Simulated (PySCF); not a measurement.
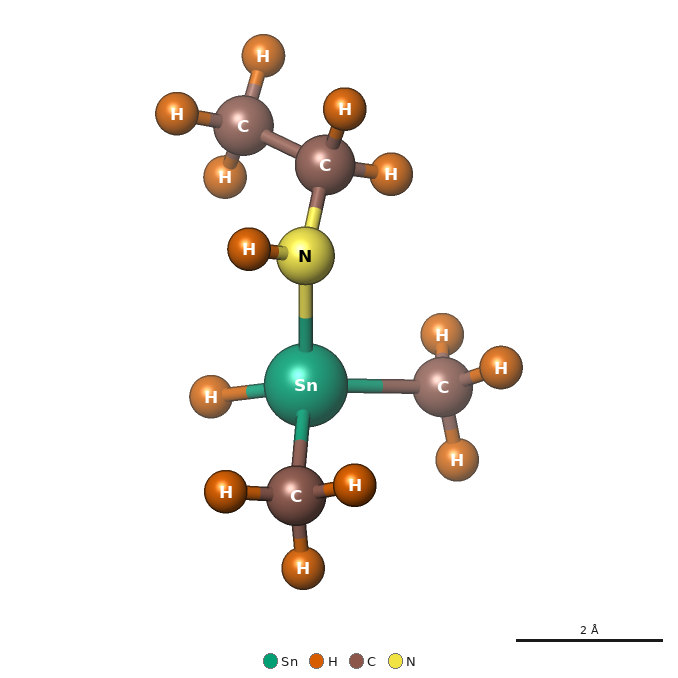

Atoms fade into the background with distance from the viewer. The geometry was computed by an optimisation with PBE0-D3(BJ)/def2-SVP. No frequency run is at hand to confirm it as a minimum. Masses are those of the most abundant isotopes; constants are for the rigid equilibrium geometry.

Question: What kind of rotor is it, and what are its rotational constants in cm⁻¹?

Answer: An asymmetric top (C1): A = 0.112, B = 0.0403, C = 0.0351 cm⁻¹. Ray's parameter κ is −0.86, close to the prolate limit.

Cost: the PBE0-D3(BJ)/def2-SVP geometry optimisation behind this (19 atoms in its input) took 4.1 min on one thread of Intel Xeon at 2.5 GHz, with a peak memory of 0.64 GiB. The host was shared, so the time is rough.
